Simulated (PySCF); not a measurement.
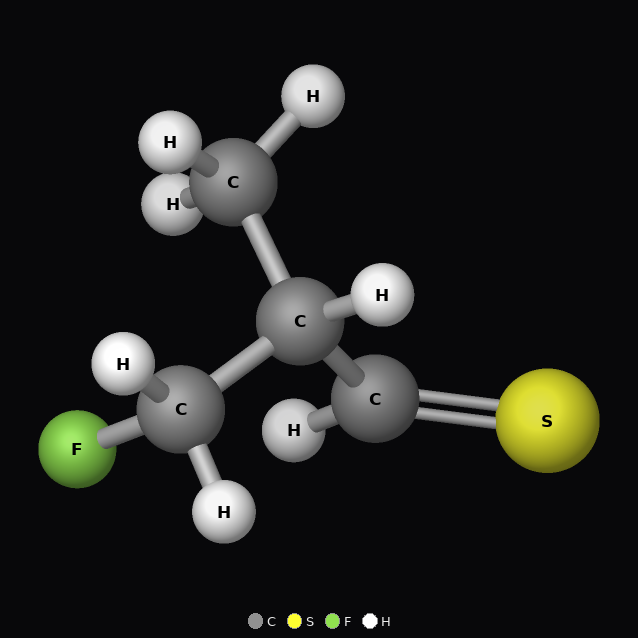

Geometry: a distorted geometry made from a computed GFN2-xTB structure, not a minimum. Level of theory: PBE0/def2-SVPD, gas phase (PySCF 2.14.0). Excitations: vertical, linear response.

Predict the main results.

The species is C4H7FS (`C[C@H](C=S)CF`).
- dipole moment: 2.17 D
- HOMO energy (Kohn–Sham orbital): −6.72 eV
- LUMO energy (Kohn–Sham orbital): −2.54 eV
- HOMO–LUMO gap: 4.18 eV
- mean static polarisability: 73.4 bohr³
- lowest vertical singlet excitation: 2.36 eV
- its oscillator strength: 0.000
- brightest of the 5 lowest singlets: 5.63 eV
- its oscillator strength: 0.17

Time and hardware: the TDDFT PBE0/def2-SVPD run behind this (13 atoms in its input) took 21 s on one thread (processor not recorded).
